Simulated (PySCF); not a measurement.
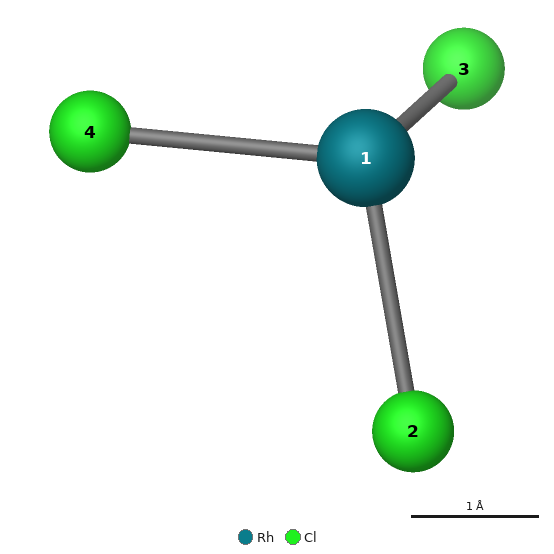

Orthographic view with a scale bar. Charge 0, singlet. The computed structure is the end point of a PBE0/def2-SVP with core potentials optimisation.

Reconstruct the coordinates (Å) as seen: x to the right, y up, z towards the viewer, origin at the mean of the atomic positions.

```xyz
4
RhCl3
Rh   0.26   0.31   0.51
Cl   0.63  -1.84   0.53
Cl   1.03   1.01  -1.41
Cl  -1.92   0.52   0.37
```

This isn't the lowest structure that the search found: a triplet minimum of C2v symmetry lies 17 kJ/mol lower at the level of the geometry.

Run time: one of the runs behind this (4 atoms in its input) took 28 s on 4 threads (processor not recorded).
